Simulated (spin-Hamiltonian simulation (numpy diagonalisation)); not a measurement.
# Simulated EPR of a spin-3/2 vacancy

The curve is the simulated first-derivative EPR signal of a vacancy with spin 3/2 in a powder at 9.6 GHz. The parameters are chosen ones, not those of a real sample.

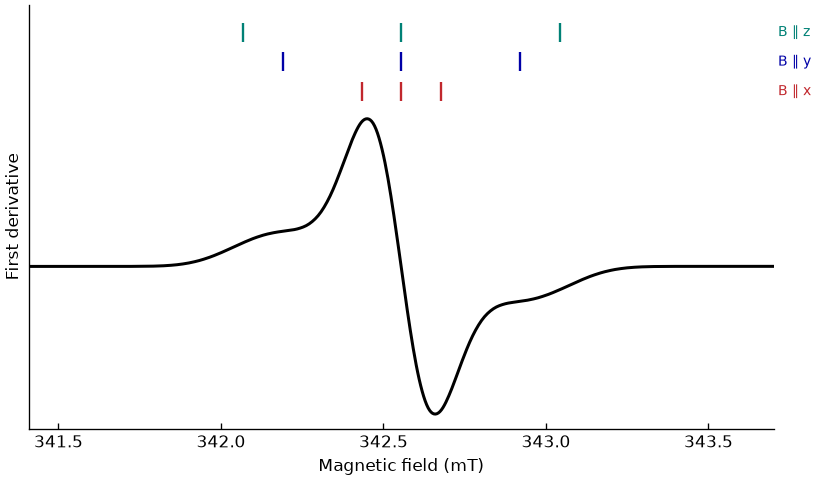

| parameter | value |
| --- | --- |
| electron spin S | 3/2 |
| g along x, y, z | 2.0023, 2.0023, 2.0023 |
| D, E (MHz) | 6.83, 1.13 |
| A(¹³C) along x, y, z (MHz) | 28.1, 28.1, 101 |
| isotopes | natural (1.1 % ¹³C) |
| microwave frequency (GHz) | 9.6 |
| line width, peak to peak (mT) | 0.2 |

The marks above the curve show where single crystallites absorb with the field along the named axis, hyperfine splitting left out. Only 1.1 % of C atoms are ¹³C, so its hyperfine splitting of 1.0 to 3.6 mT leaves no more than faint satellites. Zero-field splitting gives three transitions instead of one. With the field along z they lie 342.1 to 343.0 mT, 0.5 mT apart; for this axis the step is 2|D|/(g μ_B), so |D| = 6.83 MHz.
